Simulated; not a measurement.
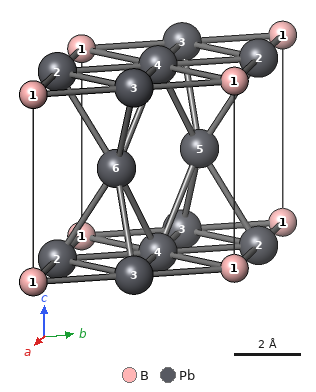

Solid BPb₅ (a generated structure, set up in P6/mmm), before the relaxation. Style: ball-and-stick. Shown: the cell of the calculation, slightly off an axis.

Level of theory: DFT PBE, scalar-relativistic, plane waves, PAW.

Input
```yaml
crystal:
  lattice:
    - [6.3976287537, 0.0, 0.0]
    - [-3.1988143769, 5.5405090247, 0.0]
    - [0.0, 0.0, 5.8583671823]
  atoms:
    - { symbol: B, position: [0.0, 0.0, 0.0] }
    - { symbol: Pb, position: [0.5, 0.0, 0.0] }
    - { symbol: Pb, position: [0.0, 0.5, 0.0] }
    - { symbol: Pb, position: [0.5, 0.5, 0.0] }
    - { symbol: Pb, position: [0.3333333333, 0.6666666667, 0.5] }
    - { symbol: Pb, position: [0.6666666667, 0.3333333333, 0.5] }
basis:
  ecutwfc: 420
kpoints:
  mp_grid: { grid: [6, 6, 6] }
hamiltonian:
  xc: pbe
scf:
  occupations: { method: gaussian, width: 0.1 }
output:
  forces: true
  stress: true
  eigenvalues: true
  write_density: true
  write_potential: true
  elf: true
  volumetric_format: npy
relax:
  adjacent_minimum: "off"
  f_tol: 0.01
  max_steps: 80
  cell: { stress_tol: 0.05 }
```

Command:
```bash
dft run input.yaml --threads 1 --pin off --max-ram 2560MiB --backend cpu --events-out ev --progress --plain --runs-dir out
```

### Where does the relaxation end?

No atom moves by more than 0.005 Å relative to the cell. The drawn cell changes as follows: a = b 6.398 → 6.384 Å (−0.2 %), c 5.858 → 5.894 Å (+0.6 %); the volume changes by +0.2 %. Near-neighbour distances that change, for instance: Pb2–Pb5 3.463 → 3.476 Å, B1–Pb2 3.199 → 3.192 Å, Pb2–Pb3 3.199 → 3.192 Å. The space group stays P6/mmm (No. 191). Over 2 accepted moves (3 points after the start) the energy falls by 0.2 meV per atom. All forces vanish by symmetry, so only the cell relaxes. The pressure goes from 0.06 to 0.01 GPa. At 1 point the geometry stayed and the basis and grid were re-selected for the new cell (energy shift of less than 0.05 meV per atom at most each time). The run took 43 s on 1 thread of AMD EPYC 7B13 (Zen 3) (shared host), peak memory 0.61 GiB.

The structure at the end:

```
B Pb
1.0
     6.38439    0.00000    0.00000
    -3.19219    5.52904    0.00000
     0.00000    0.00000    5.89426
B Pb
1 5
Direct
  0.00000 0.00000 0.00000
  0.50000 0.00000 0.00000
  0.00000 0.50000 0.00000
  0.50000 0.50000 0.00000
  0.33333 0.66667 0.50000
  0.66667 0.33333 0.50000
```
